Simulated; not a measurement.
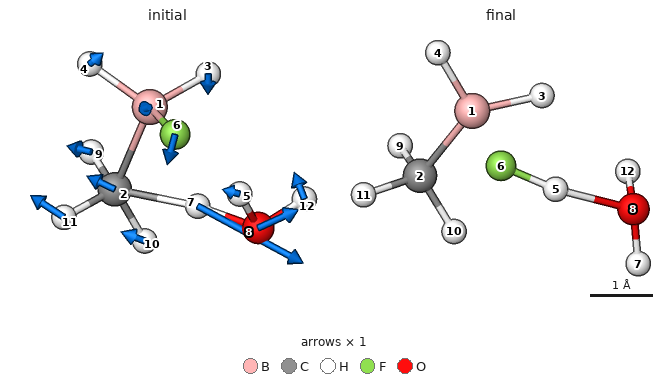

The structure of CH8BFO before (left) and after (right) a relaxation, at one scale. The blue arrows give the displacements, at their true length.

Style: ball-and-stick. Shown at a tilt.

The calculation used an electronic-structure code, RKS PBE0-D4/def2-SVPD.

The input:
```yaml
crystal:
  periodic: [false, false, false]
  atoms:
    - {symbol: B, position_ang: [-1.055824, -0.041613, 0.162373]}
    - {symbol: C, position_ang: [0.232741, -1.102164, -0.320761]}
    - {symbol: H, position_ang: [-1.277128, 0.781834, -0.708438]}
    - {symbol: H, position_ang: [-1.966839, -0.800705, 0.365885]}
    - {symbol: H, position_ang: [0.514518, 1.345739, 0.922989]}
    - {symbol: F, position_ang: [-0.719231, 0.667319, 1.413030]}
    - {symbol: H, position_ang: [0.739718, 0.253400, -0.172775]}
    - {symbol: O, position_ang: [1.226373, 1.288466, 0.198049]}
    - {symbol: H, position_ang: [-0.325085, -1.596976, -1.116759]}
    - {symbol: H, position_ang: [1.226398, -0.959650, -0.787909]}
    - {symbol: H, position_ang: [0.404482, -1.794201, 0.503584]}
    - {symbol: H, position_ang: [0.999877, 1.958553, -0.459068]}
basis:
  gaussian: {orbitals: def2-SVPD}
hamiltonian: {xc: pbe0, dispersion: d4}
relax: {f_tol: 0.01, max_steps: 60, escape_saddle: false}
```

Command:
```bash
dft run in.yaml --threads 4 --pin off --events-out ev --progress --plain --max-ram 9574MiB
```

Q: Describe what moved and what it gained.

A: The atom that moves furthest after the best rigid fit is H7 (2.02 Å). Largest moves by element: H 2.02 Å, O 0.78 Å, F 0.54 Å, C 0.53 Å, B 0.32 Å. Some distances before and after: C2–H7 1.455 → 3.974 Å, H5–F6 1.491 → 0.993 Å, H5–O8 1.018 → 1.444 Å, B1–F6 1.476 → 1.793 Å. New bonds form, among them: H5–F6 (1.49 → 0.99 Å). Bond angles that change, for instance: B1–C2–H10 134.8° → 114.6°, C2–B1–H4 102.9° → 119.3°, B1–C2–H9 95.8° → 107.8°. The energy falls by 0.581 eV in 35 accepted moves (38 points after the start). The largest force component goes from 0.27 to 0.0078 eV/Å. The line search rejected the trial steps at points 6, 12, 28 of the run, counted from 0. The run took 74 s on 4 threads of Arm Neoverse V2, with other jobs on the host.
